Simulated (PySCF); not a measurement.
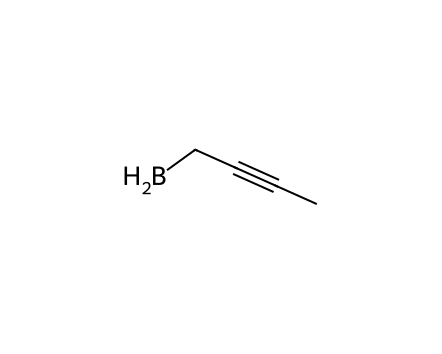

Structural formula above. The computed structure is the end point of a PBE0-D3(BJ)/def2-SVP optimisation. No frequency run is at hand to confirm it as a minimum.

Describe the 3D structure.

Formula C₄H₇B. SMILES: `BCC#CC`. It has no ring. Among its groups: alkyne, B–H bond. Coordination: 1 B trigonal planar; 2 C tetrahedral; 2 C linear.

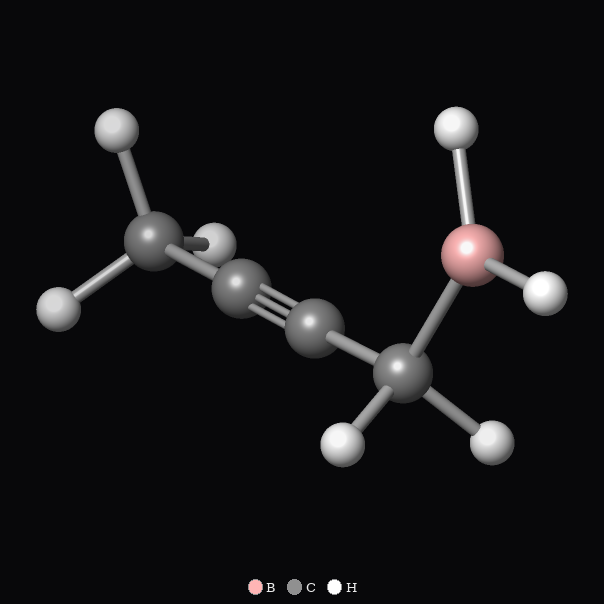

Time and hardware: the PBE0-D3(BJ)/def2-SVP geometry optimisation behind this (12 atoms in its input) took 13 s of wall time on one thread (processor not recorded).
